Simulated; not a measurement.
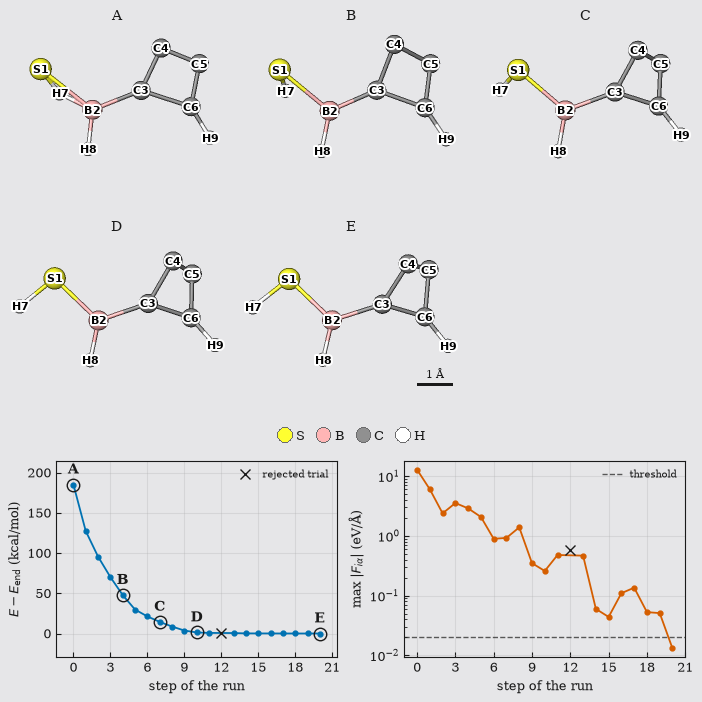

Frames of a relaxation of C$_{4}$H$_{3}$BS, marked on the history of the run. The picture is a ball-and-stick view, seen face on.

The run was meant to prepare an end point of a later path (hydrogen shift) calculation, from a guessed geometry; whether the relaxed structure still is that end point isn't judged here.

Computed with RKS B3LYP/def2-SVP.

The input:
```yaml
crystal:
  periodic: [false, false, false]
  atoms:
    - { symbol: S, position_ang: [0.2757, -2.6835, -0.4073] }
    - { symbol: B, position_ang: [-0.4765, -0.9065, -0.6257] }
    - { symbol: C, position_ang: [-0.0502, 0.2476, 0.3124] }
    - { symbol: C, position_ang: [0.8573, 0.421, 1.3296] }
    - { symbol: C, position_ang: [0.5641, 1.6019, 1.4805] }
    - { symbol: C, position_ang: [-0.2934, 1.7582, 0.5311] }
    - { symbol: H, position_ang: [-0.5934, -2.02395, -0.2993] }
    - { symbol: H, position_ang: [-1.2181, -0.666, -1.4867] }
    - { symbol: H, position_ang: [-0.8936, 2.5431, 0.137] }
basis:
  gaussian: { orbitals: def2-SVP }
hamiltonian:
  xc: b3lyp
relax:
  f_tol: 0.02
  max_steps: 50
output:
  orbitals: {}
```

Command:
```bash
dft run input.yaml --threads 2 --pin off --max-ram 3072MiB --backend cpu --events-out ev --progress --plain --runs-dir out
```

**What happens along the run?**

The atom that moves furthest after the best rigid fit is H7 (1.21 Å). By element the largest moves are H 1.21 Å, C 0.77 Å, S 0.67 Å, B 0.17 Å. Some distances before and after: B2–H7 1.170 → 2.377 Å, S1–H7 1.096 → 1.354 Å, C4–C5 1.226 → 1.437 Å, S1–B2 1.942 → 1.782 Å. Bonds break: B2–H7 (1.17 → 2.38 Å). Bond angles that change, for instance: B2–S1–H7 32.2° → 97.6°, C4–C5–C6 100.7° → 80.9°, C3–C4–C5 93.1° → 82.1°. Among other motions, torsion angles change about S1–B2 by about 75°, C3–C6 by about 50°, C5–C6 by about 45°. The energy falls by 185.1 kcal/mol in 19 accepted moves (20 points after the start). The largest force component goes from 13 to 0.013 eV/Å. The line search rejected the trial step at point 12 of the run, counted from 0. From step 0 to 4: H7 moves most (0.53 Å), energy −137.3 kcal/mol. From step 4 to 7: H7 moves most (0.56 Å), energy −33.3 kcal/mol. From step 7 to 10: H7 moves most (0.57 Å), energy −13.2 kcal/mol. From step 10 to 20: S1 moves most (0.33 Å), energy −1.29 kcal/mol.

```json
{"step": "0", "E − E(0), kcal/mol": "0.00", "largest force component, eV/Å": "12.8419", "note": ""}
{"step": "1", "E − E(0), kcal/mol": "-57.77", "largest force component, eV/Å": "6.0185", "note": ""}
{"step": "2", "E − E(0), kcal/mol": "-89.56", "largest force component, eV/Å": "2.3847", "note": ""}
{"step": "3", "E − E(0), kcal/mol": "-114.98", "largest force component, eV/Å": "3.5513", "note": ""}
{"step": "4", "E − E(0), kcal/mol": "-137.34", "largest force component, eV/Å": "2.8879", "note": ""}
{"step": "5", "E − E(0), kcal/mol": "-155.35", "largest force component, eV/Å": "2.0754", "note": ""}
{"step": "6", "E − E(0), kcal/mol": "-163.87", "largest force component, eV/Å": "0.8928", "note": ""}
{"step": "7", "E − E(0), kcal/mol": "-170.68", "largest force component, eV/Å": "0.9264", "note": ""}
{"step": "8", "E − E(0), kcal/mol": "-176.45", "largest force component, eV/Å": "1.3895", "note": ""}
{"step": "9", "E − E(0), kcal/mol": "-181.43", "largest force component, eV/Å": "0.3493", "note": ""}
{"step": "10", "E − E(0), kcal/mol": "-183.84", "largest force component, eV/Å": "0.2587", "note": ""}
{"step": "11", "E − E(0), kcal/mol": "-184.39", "largest force component, eV/Å": "0.4787", "note": ""}
{"step": "12", "E − E(0), kcal/mol": "-184.39", "largest force component, eV/Å": "0.5825", "note": "rejected"}
{"step": "13", "E − E(0), kcal/mol": "-184.58", "largest force component, eV/Å": "0.4668", "note": ""}
{"step": "14", "E − E(0), kcal/mol": "-184.99", "largest force component, eV/Å": "0.0599", "note": ""}
{"step": "15", "E − E(0), kcal/mol": "-185.03", "largest force component, eV/Å": "0.0439", "note": ""}
{"step": "16", "E − E(0), kcal/mol": "-185.06", "largest force component, eV/Å": "0.1099", "note": ""}
{"step": "17", "E − E(0), kcal/mol": "-185.09", "largest force component, eV/Å": "0.1356", "note": ""}
{"step": "18", "E − E(0), kcal/mol": "-185.11", "largest force component, eV/Å": "0.0529", "note": ""}
{"step": "19", "E − E(0), kcal/mol": "-185.12", "largest force component, eV/Å": "0.0509", "note": ""}
{"step": "20", "E − E(0), kcal/mol": "-185.13", "largest force component, eV/Å": "0.0131", "note": ""}
```

Cost: the B3LYP/def2-SVP relaxation behind this (9 atoms in its input) needed 1.8 min (wall time) on 2 threads of Arm Neoverse N1. The host was shared with other jobs. The program was a development build.
